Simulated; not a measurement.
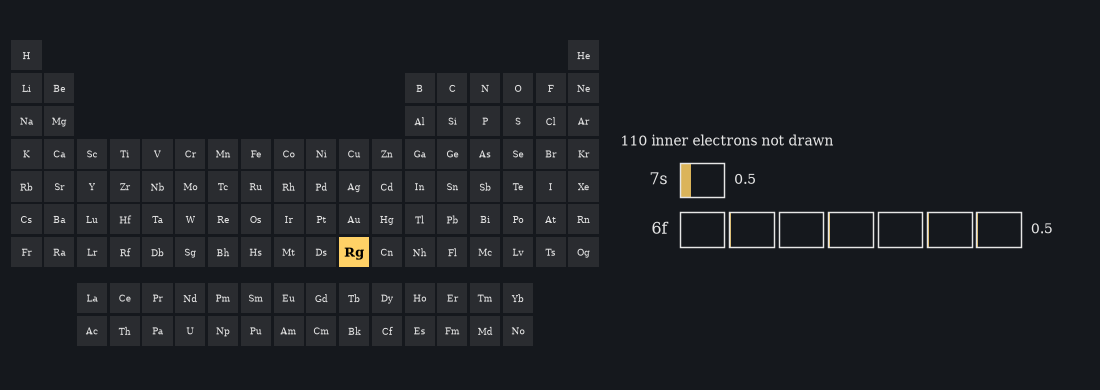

Figure 1. Left, the place of roentgenium in the periodic table; right, the outer shells as the input fills them: a box for each of the 2l + 1 orbitals, shaded by the share of the shell that is filled, with the electron count at the right.

Atomic calculation for Rg

- system: Rg, configuration [Rn] 5f14 6d10 7s0.5 6f0.5.
- method: scalar-relativistic Kohn-Sham, PBE, spin-unpolarised, spherical densities, finite nucleus (a radial solver)

### Outcome

- outcome: not converged
- total energy: −45780.9681 hartree
- kinetic energy: 60104.6138 hartree
- electron–nucleus energy: −121572.5666 hartree
- Hartree energy: 16357.8079 hartree
- exchange–correlation energy: −670.823170 hartree
- SCF iterations: 170
- hardware: 1 CPU thread, shared host
- wall time: 2.4 s

### Diagnosis

The run did not meet its convergence test in 170 iterations, so its last values are not results.

### Input
```
Z 111
configuration [Rn] 5f14 6d10 7s0.5 6f0.5
relativity scalar-relativistic
functional pbe,pbe
spin unpolarised
nucleus finite rms 6.0522 fm
c 137.035999084
```

Energies in input and log are in hartree, lengths in bohr (the nuclear radius in fm).

Launched within a batch (the task file carries these settings):
```bash
python <driver script> task.json out
```

### Output
```
1s      1   2.0000       -6889.91118086
2s      1   2.0000       -1396.13692935
2p      1   6.0000       -1056.03060000
3s      1   2.0000        -373.06320889
3p      1   6.0000        -282.20111634
3d      1  10.0000        -225.89320102
4s      1   2.0000        -105.83204007
4p      1   6.0000         -76.42095542
4d      1  10.0000         -54.99059754
4f      1  14.0000         -34.94030535
5s      1   2.0000         -27.06516342
5p      1   6.0000         -17.31509535
5d      1  10.0000          -9.55741842
5f      1  14.0000          -2.45606661
6s      1   2.0000          -4.76018407
6p      1   6.0000          -2.19976053
6d      1  10.0000          -0.36776518
7s      1   0.5000          -0.42898235
6f      1   0.5000          -0.01038901
Etot -45780.96807042875
Ekin 60104.61375269103
Encl -121572.56656022981
Eh 16357.80790745575
Exc -670.8231703457218
err 5.4702015246830964e-05
it 170
```
